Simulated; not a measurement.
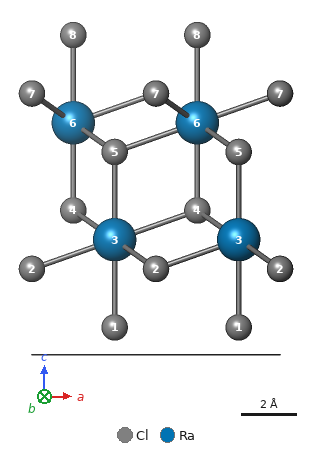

A slab of composition RaCl3 (cut from the Fm-3m phase), before the relaxation. Style: ball-and-stick. Shown: the 2 × 1 repeat of the cell, outlined in the plane, without the vacuum, along the b axis.

The slab is the (1 1 1) face of RaCl2.

All numbers below come from DFT PBEsol, scalar-relativistic, plane waves, PAW.

The input:
```yaml
crystal:
  lattice:
    - [5.2408764448, 0.0, 0.0]
    - [-2.6204382224, 4.5387321393, 0.0]
    - [0.0, 0.0, 25.6978942457]
  atoms:
    - { symbol: Cl, position: [0.6666666667, 0.3333333333, 0.291852707] }
    - { symbol: Cl, position: [0.0, 0.0, 0.3751116242] }
    - { symbol: Ra, position: [0.6666666667, 0.3333333333, 0.4167410828] }
    - { symbol: Cl, position: [0.3333333333, 0.6666666667, 0.4583705414] }
    - { symbol: Cl, position: [0.6666666667, 0.3333333333, 0.5416294586] }
    - { symbol: Ra, position: [0.3333333333, 0.6666666667, 0.5832589172] }
    - { symbol: Cl, position: [0.0, 0.0, 0.6248883758] }
    - { symbol: Cl, position: [0.3333333333, 0.6666666667, 0.708147293] }
basis:
  ecutwfc: 600
  ecutrho_ratio: 5
kpoints:
  mp_grid: { grid: [6, 6, 1] }
hamiltonian:
  xc: pbesol
scf:
  occupations: { method: gaussian, width: 0.05 }
output:
  forces: true
  eigenvalues: true
  write_density: true
  write_potential: true
  elf: true
  volumetric_format: npy
relax:
  adjacent_minimum: "off"
  f_tol: 0.02
  max_steps: 60
efield:
  axis: 3
  dipole_correction: true
  ramp_width: 0.04
```

Command:
```bash
dft run input.yaml --threads 2 --pin off --max-ram 5632MiB --backend cpu --events-out ev --progress --plain --runs-dir out
```

> Where does the relaxation end?

The largest moves relative to the structure's centre, 0.12 Å, are those of Cl1 and Cl8. Cl8 goes along the normal (−c). By element the largest moves are Cl 0.12 Å, Ra 0.05 Å. The lattice vectors keep their values. Some distances before and after: Cl1–Ra3 3.209 → 3.042 Å, Cl4–Ra6 3.209 → 3.261 Å, Cl5–Ra6 3.209 → 3.224 Å, Cl2–Ra3 3.209 → 3.199 Å. The energy falls by 61.2 meV per cell of the calculation in 4 geometry steps. Largest force component: 0.4 eV/Å at the start, 0.012 eV/Å at the end.

History of the run:

| step | E − E(0), meV/atom | largest force component, eV/Å |
| --- | --- | --- |
| 0 | 0.00 | 0.4019 |
| 1 | -5.55 | 0.1758 |
| 2 | -7.16 | 0.0533 |
| 3 | -7.55 | 0.0286 |
| 4 | -7.66 | 0.0124 |

Final geometry:

```
CELL_PARAMETERS angstrom
5.24088 0.00000 0.00000
-2.62044 4.53873 0.00000
0.00000 0.00000 25.69789
ATOMIC_POSITIONS crystal
Cl 0.66667 0.33333 0.29655
Cl 0.00000 0.00000 0.37450
Ra 0.66667 0.33333 0.41490
Cl 0.33333 0.66667 0.45821
Cl 0.66667 0.33333 0.54179
Ra 0.33333 0.66667 0.58509
Cl 0.00000 0.00000 0.62550
Cl 0.33333 0.66667 0.70345
```

After the run, drawn alike:

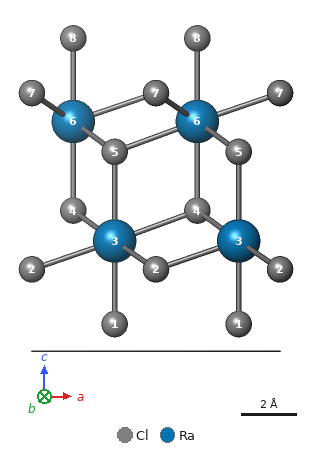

The PBEsol relaxation behind this (8 atoms in its input) took 2 min on 2 threads of Arm Neoverse V1, with a peak memory of 2 GiB. The host was shared, and the program was a development build.
